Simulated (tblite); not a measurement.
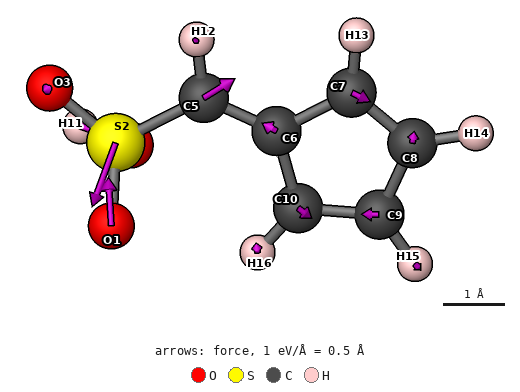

Starting geometry of C₆H₆O₃S with the computed forces as purple arrows. The picture is a ball-and-stick view, seen at a tilt.

Method: GFN2-xTB geometry optimisation, gas phase in tblite. 

### Is this structure relaxed? If not, where do the atoms go?

It isn't relaxed: the largest force vector, on the S atom, is 2.31 eV/Å. The final displacements have little in common with the starting forces (cosine between the two patterns 0.18). After 58 geometry steps the energy has fallen by 14.6 kJ/mol. The atom that moves furthest after the best rigid fit is an H atom (0.28 Å). By element the largest moves are H 0.28 Å, O 0.20 Å, S 0.10 Å, C 0.08 Å. Near-neighbour distances that change, for instance: C–S 1.714 → 1.778 Å, O–S 1.458 → 1.424 Å, H–O 0.981 → 0.958 Å, C–C 1.455 → 1.466 Å. Among the angles between lasting bonds that change: C–C–C 123.3° → 127.8°, C–C–H 127.0° → 122.9°, C–C–H 121.4° → 125.6°. Among other motions, torsion angles change about O–S by about 25°.

Cost: the GFN2-xTB geometry optimisation behind this (16 atoms in its input) took 0.7 s of wall time on one thread of Arm Neoverse N1, with a peak memory of 0.18 GiB. The host was shared, so the time is rough.
